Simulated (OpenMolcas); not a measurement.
**Excited-state calculation, with input and output: BBr2Cl (part 1 of 2)**

- system: BBr2Cl, SMILES ClB(Br)Br
- method: CASSCF/cc-pVDZ-DK, DKH2 (OpenMolcas 26.06)

The geometry comes from this level: PBE0-D4/def2-TZVP.

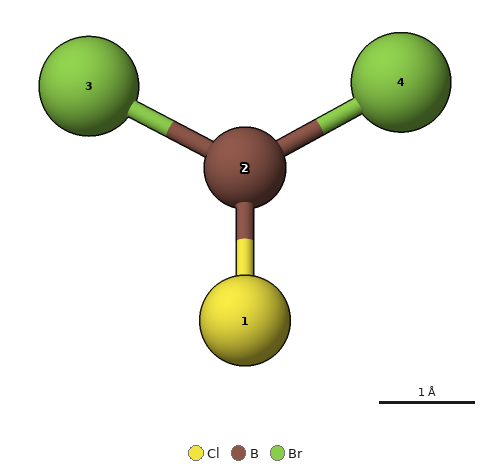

**Figure 1.** The structure (ball-and-stick view, seen at a tilt; atoms are numbered from 1 in the order of the input). Bond lengths as drawn: B–Br 1.90 Å and B–Cl 1.73 Å.

## Input
```
&GATEWAY
XBAS
Cl.cc-pVDZ-DK
B.cc-pVDZ-DK
Br.cc-pVDZ-DK
End of Basis
ZMAT
Cl1
B2 1 1.732304
Br3 2 1.89885 1 120.03339
Br4 2 1.898853 1 120.0335 3 -179.99939
End of ZMAT
RICD
&SEWARD
Relativistic = R02E00
&RASSCF
FileOrb = $CurrDir/step1.ScfOrb
Spin = 1
Nactel = 6 0 0
Inactive = 43
Ras2 = 6
CIRoot = 6 6 1
OrbListing = Nothing
```

Launch command:
```bash
export MOLCAS_MEM=1860
pymolcas step2.inp > step2.log
```

## The program's output
```
--- Start Module: gateway ---

                                              &GATEWAY

                       available to each process: 1.9 GB of memory, 1 thread

++    Symmetry information:
      ---------------------

                    Character Table for C1

                             E
                    a        1  x, y, xy, Rz, z, xz, Ry, yz, Rx, I
--

++    Basis set information:
      ----------------------

      Basis set label: CL.CC-PVDZ-DK.....

      Electronic valence basis set:
      ------------------
      Associated Effective Charge  17.000000 au
      Associated Actual Charge     17.000000 au
      Nuclear Model: Point charge

      Shell  nPrim  nBasis  Cartesian Spherical Contaminant
         s      12       4        X
         p       8       3        X
         d       1       1                 X

      Basis set label: B.CC-PVDZ-DK.....

      Electronic valence basis set:
      ------------------
      Associated Effective Charge   5.000000 au
      Associated Actual Charge      5.000000 au
      Nuclear Model: Point charge

      Shell  nPrim  nBasis  Cartesian Spherical Contaminant
         s       9       3        X
         p       4       2        X
         d       1       1                 X

      Basis set label: BR.CC-PVDZ-DK.....

      Electronic valence basis set:
      ------------------
      Associated Effective Charge  35.000000 au
      Associated Actual Charge     35.000000 au
      Nuclear Model: Point charge

      Shell  nPrim  nBasis  Cartesian Spherical Contaminant
         s      14       5        X
         p      11       4        X
         d       6       2                 X
--

++    Molecular structure info:
      -------------------------

                    ************************************************
                    **** Cartesian Coordinates / bohr, angstrom ****
                    ************************************************

     Center  Label                x              y              z                     x              y              z
        1      CL1              0.000000       0.000000       0.000000              0.000000       0.000000       0.000000
        2      B2               0.000000       0.000000       3.273580              0.000000       0.000000       1.732304
        3      BR3              3.106518       0.000000       5.069544              1.643899       0.000000       2.682687
        4      BR4             -3.106520      -0.000033       5.069553             -1.643900      -0.000018       2.682692

                    ***************************************
                    *    InterNuclear Distances / bohr    *
                    ***************************************

               1 CL1           2 B2            3 BR3           4 BR4
    1 CL1      0.000000
    2 B2       3.273580        0.000000
    3 BR3      5.945648        3.588306        0.000000
    4 BR4      5.945657        3.588312        6.213038        0.000000

                    *******************************************
                    *    InterNuclear Distances / angstrom    *
                    *******************************************

               1 CL1           2 B2            3 BR3           4 BR4
    1 CL1      0.000000
    2 B2       1.732304        0.000000
    3 BR3      3.146302        1.898850        0.000000
    4 BR4      3.146306        1.898853        3.287798        0.000000
--

            Nuclear Potential Energy            520.81668480 au

--- Stop Module: gateway /rc=_RC_ALL_IS_WELL_ ---

--- Start Module: seward ---

                                              &SEWARD

                       available to each process: 1.9 GB of memory, 1 thread

               SEWARD will generate:
                  Multipole Moment integrals up to order  2
                  Kinetic Energy integrals
                  Nuclear Attraction integrals (point charge)
                  One-Electron Hamiltonian integrals
                  Velocity integrals
                  Relativistic Douglas-Kroll-Hess integrals:
                    - Parametrization         : EXP
                    - DKH order of Hamiltonian: 2
                    - DKH order of Properties : 0
                         - multipole moment operators
                         - electric potential operators
                         - contact operators
                  Orbital angular momentum around ( -0.0000  -0.0000   4.1027 )
                  Velocity quadrupole around ( -0.0000  -0.0000   4.1027 )
                  RI decomposed two-electron repulsion integrals stored Cholesky style
                   - acCD auxiliary basis
                   - CD Threshold:   1.00E-04

                   Integrals are discarded if absolute value <: 1.00E-14
                   Integral cutoff threshold is set to       <: 1.00E-16

            Nuclear Potential Energy            520.81668480 au

      Basis set specifications :
      Symmetry species         a
      Basis functions           86

--- Stop Module: seward /rc=_RC_ALL_IS_WELL_ ---
--- Module seward spent 1 second ---

--- Start Module: rasscf ---

                                              &RASSCF

                       available to each process: 1.9 GB of memory, 1 thread

      Header of the ONEINT file:
      --------------------------

      OrdInt status: non-squared

      Cartesian coordinates in angstrom:
      -----------------------------------------------------
      No.  Label        X            Y            Z
      -----------------------------------------------------
       1   CL1        0.00000000   0.00000000   0.00000000
       2   B2         0.00000000   0.00000000   1.73230400
       3   BR3        1.64389877   0.00000000   2.68268717
       4   BR4       -1.64389954  -0.00001750   2.68269183
      -----------------------------------------------------
      Nuclear repulsion energy =  520.81668480

++    Wave function specifications:
      -----------------------------

      Number of closed shell electrons          86
      Number of electrons in active shells       6
      Max number of holes in RAS1 space          0
      Max nr of electrons in RAS3 space          0
      Number of inactive orbitals               43
      Number of active orbitals                  6
      Number of secondary orbitals              37
      Spin quantum number                      0.0
      State symmetry                             1
--

++    Orbital specifications:
      -----------------------

      Symmetry species                           1
                                                 a
      Frozen orbitals                            0
      Inactive orbitals                         43
      Active orbitals                            6
      RAS1 orbitals                              0
      RAS2 orbitals                              6
      RAS3 orbitals                              0
      Secondary orbitals                        37
      Deleted orbitals                           0
      Number of basis functions                 86
--

++    CI expansion specifications:
      ----------------------------

      Number of CSFs                           175
      Number of spin combinations              210
      Number of determinants                   400
      Number of root(s) required                 6
      Root chosen for geometry opt.              6
      CI roots used                              1     2     3     4     5     6
      weights                                0.167 0.167 0.167 0.167 0.167 0.167
      highest root included in the CI            6
      max. size of the explicit Hamiltonian    175
--

++    Optimization specifications:
      ----------------------------

      RASSCF algorithm: LK RI/DF
      Maximum number of macro iterations       200
      Maximum number of SX iterations          100
      Threshold for RASSCF energy            1.000E-08
      Threshold for max MO rotation          1.000E-01
      Threshold for max BLB element          1.000E-04
      Level shift parameter                  5.000E-01
      Make Quasi-Newton update
--

      The MO-coefficients are taken from the file:
      step1.ScfOrb
      Title: SCF orbitals

      Total molecular charge    0.00

      ************************************************************************************************************************
      *                                            Wave function control section                                             *
      ************************************************************************************************************************

                                         RASSCF iterations: Energy and convergence statistics
                                         ----------------------------------------------------

          iter iter root      energy       change     param      element    value   shift minimum  type update hh:mm:ss
 Nr of preliminary CI iterations:   1
      Total energies have been shifted. Add                -5000.00 au
        1   1   10    0  -693.89512462    0.00E+00   8.86E-02   40  49 1 -4.92E-02*  0.40   0.00    SX    NO    0:00:00
        2   1    6    0  -693.91025118   -1.51E-02* -6.50E-02   47  54 1  1.47E-02*  0.39   0.00    SX    NO    0:00:00
        3   1    6    0  -693.91285592   -2.60E-03*  4.24E-02   42  49 1 -8.49E-03*  0.38   0.00    SX    NO    0:00:00
        4   1    6    0  -693.91382284   -9.67E-04*  2.92E-02   47  54 1  5.61E-03*  0.38   0.00    SX    NO    0:00:00
        5   1    5    0  -693.91425067   -4.28E-04*  3.89E-02   47  54 1  3.51E-03*  0.38   2.50    LS   YES    0:00:00
        6   1    5    0  -693.91456613   -3.15E-04*  2.15E-02   48  50 1 -1.47E-03*  0.38   1.59    LS   YES    0:00:00
        7   1    5    0  -693.91461628   -5.02E-05* -7.03E-03   48  50 1 -1.18E-03*  0.38   1.07    QN   YES    0:00:00
        8   1    5    0  -693.91466121   -4.49E-05* -1.00E-02   48  50 1 -9.84E-04*  0.38   2.48    LS   YES    0:00:00
        9   1    5    0  -693.91468597   -2.48E-05* -8.41E-03   40  49 1  2.37E-03*  0.38   1.03    QN   YES    0:00:00
       10   1    5    0  -693.91471724   -3.13E-05* -5.59E-03   40  49 1  7.79E-04*  0.38   1.68    LS   YES    0:00:00
       11   1    5    0  -693.91472334   -6.10E-06*  2.37E-03   45  57 1  5.14E-04*  0.38   1.02    QN   YES    0:00:00
       12   1    5    0  -693.91472981   -6.47E-06*  3.51E-03   45  57 1  2.81E-04*  0.38   2.50    LS   YES    0:00:00
       13   1    5    0  -693.91473354   -3.73E-06*  1.65E-03   47  54 1  2.25E-04*  0.38   1.04    QN   YES    0:00:00
       14   1    4    0  -693.91473501   -1.47E-06*  2.08E-03   47  54 1  1.30E-04*  0.38   2.28    LS   YES    0:00:00
       15   1    4    0  -693.91473569   -6.80E-07*  1.31E-03   43  58 1 -9.48E-05   0.38   1.02    QN   YES    0:00:00
       16   1    4    0  -693.91473617   -4.85E-07*  1.08E-03   43  58 1 -5.65E-05   0.38   1.82    LS   YES    0:00:00
       17   1    4    0  -693.91473630   -1.23E-07* -4.79E-04   37  51 1 -5.81E-05   0.38   1.00    QN   YES    0:00:00
       18   1    4    0  -693.91473653   -2.31E-07* -7.17E-04   39  45 1  1.37E-04*  0.38   2.50    LS   YES    0:00:00
       19   1    5    0  -693.91473708   -5.51E-07* -1.07E-03   39  45 1  2.83E-04*  0.38   2.50    LS   YES    0:00:00
       20   1    5    0  -693.91473839   -1.32E-06*  1.07E-03   48  68 1 -5.06E-04*  0.38   2.50    QN   YES    0:00:00
       21   1    4    0  -693.91473635    2.05E-06*  1.11E-03   43  74 1 -2.40E-04*  0.38  -0.50    LS   YES    0:00:00
       22   1    5    0  -693.91473855   -2.21E-06*  1.65E-03   48  68 1 -5.26E-04*  0.38   2.50    LS   YES    0:00:00
       23   1    6    0  -693.91474893   -1.04E-05*  3.99E-03   48  68 1 -1.23E-03*  0.38   2.50    QN   YES    0:00:00
       24   1    5    0  -693.91473675    1.22E-05*  4.11E-03   43  74 1 -6.04E-04*  0.38  -0.50    LS   YES    0:00:00
       25   1    6    0  -693.91474959   -1.28E-05*  5.98E-03   48  68 1 -1.27E-03*  0.38   2.50    LS   YES    0:00:00
       26   1    7    0  -693.91481366   -6.41E-05* -9.34E-03   48  60 1  2.12E-03*  0.38   2.50    QN   YES    0:00:00
       27   1    6    0  -693.91475489    5.88E-05* -9.41E-03   43  62 1  1.62E-03*  0.38  -0.50    LS   YES    0:00:00
       28   1    7    0  -693.91481435   -5.95E-05* -1.33E-02   48  60 1  2.13E-03*  0.38   2.50    LS   YES    0:00:00
       29   1    6    0  -693.91500978   -1.95E-04*  1.37E-02   48  60 1  3.27E-03*  0.40   2.01    QN   YES    0:00:00
       30   1    7    0  -693.91492997    7.98E-05*  1.81E-01*  43  62 1  3.82E-03*  0.38  -0.50    QN   YES    0:00:00
       31   1    9    0  -693.90744857    7.48E-03*  7.16E-02   48  60 1 -1.48E-02*  0.39   0.13    LS   YES    0:00:00
       32   1    7    0  -693.91344255   -5.99E-03*  5.10E-02   48  60 1 -7.51E-03*  0.39   1.96    LS   YES    0:00:00
       33   1    7    0  -693.91515677   -1.71E-03* -1.39E-02   48  68 1 -2.26E-03*  0.39   1.32    QN   YES    0:00:00
       34   1    7    0  -693.91536400   -2.07E-04* -1.08E-02   43  69 1  2.20E-03*  0.39   1.44    QN   YES    0:00:00
       35   1    6    0  -693.91543265   -6.87E-05* -1.18E-02   43  62 1 -2.38E-03*  0.40   1.79    QN   YES    0:00:00
       36   1    6    0  -693.91549031   -5.77E-05* -1.02E-02   43  62 1 -2.99E-03*  0.40   1.67    QN   YES    0:00:00
       37   1    6    0  -693.91553791   -4.76E-05* -1.06E-02   43  62 1 -2.87E-03*  0.40   1.72    QN   YES    0:00:00
       38   1    5    0  -693.91557840   -4.05E-05*  8.12E-03   43  62 1 -2.22E-03*  0.40   1.64    QN   YES    0:00:00
       39   1    5    0  -693.91560396   -2.56E-05*  7.08E-03   43  62 1 -1.03E-03*  0.40   1.51    QN   YES    0:00:00
       40   1    5    0  -693.91561590   -1.19E-05*  8.04E-03   48  60 1 -3.24E-04*  0.40   1.53    QN   YES    0:00:00
       41   1    5    0  -693.91562191   -6.01E-06* -6.88E-03   43  46 1  2.54E-04*  0.40   1.62    QN   YES    0:00:00
       42   1    4    0  -693.91562532   -3.41E-06*  4.19E-03   43  46 1  2.19E-04*  0.40   1.60    QN   YES    0:00:00
       43   1    4    0  -693.91562706   -1.74E-06*  2.26E-03   43  46 1  1.80E-04*  0.40   1.52    QN   YES    0:00:00
       44   1    4    0  -693.91562779   -7.32E-07*  1.59E-03   43  46 1  1.47E-04*  0.40   1.49    QN   YES    0:00:00
       45   1    5    0  -693.91562812   -3.22E-07*  1.48E-03   43  62 1 -1.98E-04*  0.40   1.74    QN   YES    0:00:00
       46   1    5    0  -693.91562840   -2.82E-07* -2.40E-03   43  62 1 -2.19E-04*  0.40   2.23    QN   YES    0:00:00
       47   1    5    0  -693.91562889   -4.90E-07* -5.32E-03   43  62 1 -2.17E-04*  0.40   2.50    QN   YES    0:00:00
       48   1    5    0  -693.91563007   -1.18E-06* -1.71E-02   48  60 1 -2.17E-04*  0.40   2.50    QN   YES    0:00:00
       49   1    5    0  -693.91563419   -4.13E-06* -8.24E-02   48  60 1 -3.94E-04*  0.40   2.50    QN   YES    0:00:00
       50   1    7    0  -693.91563230    1.89E-06* -2.82E-02   48  60 1 -1.28E-03*  0.38   0.56    QN   YES    0:00:00
       51   1    7    0  -693.91565081   -1.85E-05*  1.32E-02   48  60 1 -8.89E-04*  0.39   1.46    QN   YES    0:00:00
       52   1    7    0  -693.91568090   -3.01E-05*  2.11E-01*  43  49 1 -7.37E-04*  0.39   2.50    QN   YES    0:00:00
       53   1    7    0  -693.91599424   -3.13E-04* -4.20E-02   43  62 1  6.61E-03*  0.38   0.87    QN   YES    0:00:00
       54   1    7    0  -693.91618155   -1.87E-04*  1.23E-01*  43  62 1  4.04E-03*  0.38   1.97    QN   YES    0:00:00
       55   1   11    0  -693.91655156   -3.70E-04*  3.46E-02   43  62 1  6.37E-03*  0.39   0.91    QN   YES    0:00:00
       56   1   11    0  -693.91699076   -4.39E-04*  1.29E-01*  43  62 1  4.96E-03*  0.39   2.48    QN   YES    0:00:00
       57   1   13    0  -693.91803235   -1.04E-03*  7.85E-02   43  47 1 -4.39E-03*  0.40   1.01    QN   YES    0:00:00
       58   1   13    0  -693.91884924   -8.17E-04*  9.11E-02   43  74 1  5.23E-03*  0.40   1.25    QN   YES    0:00:00
       59   1   13    0  -693.91971272   -8.63E-04*  1.45E-01*  43  62 1 -4.89E-03*  0.40   2.47    QN   YES    0:00:00
       60   1   13    0  -693.92105525   -1.34E-03* -1.11E-01*  43  62 1 -8.43E-03*  0.40   1.66    QN   YES    0:00:00
       61   1   13    0  -693.92188892   -8.34E-04*  6.37E-02   43  62 1 -9.01E-03*  0.40   1.88    QN   YES    0:00:00
       62   1   13    0  -693.92267392   -7.85E-04* -8.43E-02   43  62 1 -6.92E-03*  0.40   1.69    QN   YES    0:00:00
       63   1   13    0  -693.92322718   -5.53E-04* -4.14E-02   43  69 1  3.90E-03*  0.40   1.55    QN   YES    0:00:00
       64   1   13    0  -693.92367187   -4.45E-04* -4.22E-02   43  47 1  2.38E-03*  0.40   1.37    QN   YES    0:00:00
       65   1   13    0  -693.92396959   -2.98E-04* -4.83E-02   43  62 1  2.25E-03*  0.40   1.49    QN   YES    0:00:00
       66   1   13    0  -693.92430617   -3.37E-04* -5.83E-02   43  62 1  2.95E-03*  0.40   1.91    QN   YES    0:00:00
       67   1   13    0  -693.92468995   -3.84E-04*  6.20E-02   43  69 1 -2.42E-03*  0.40   1.90    QN   YES    0:00:00
       68   1   13    0  -693.92503989   -3.50E-04*  4.44E-02   43  47 1 -2.44E-03*  0.41   1.52    QN   YES    0:00:00
```

Timing: the OpenMolcas run behind this (4 atoms in its input) took 28 s (wall time) on one thread of Arm Neoverse V1. The host was shared, so the time is rough.
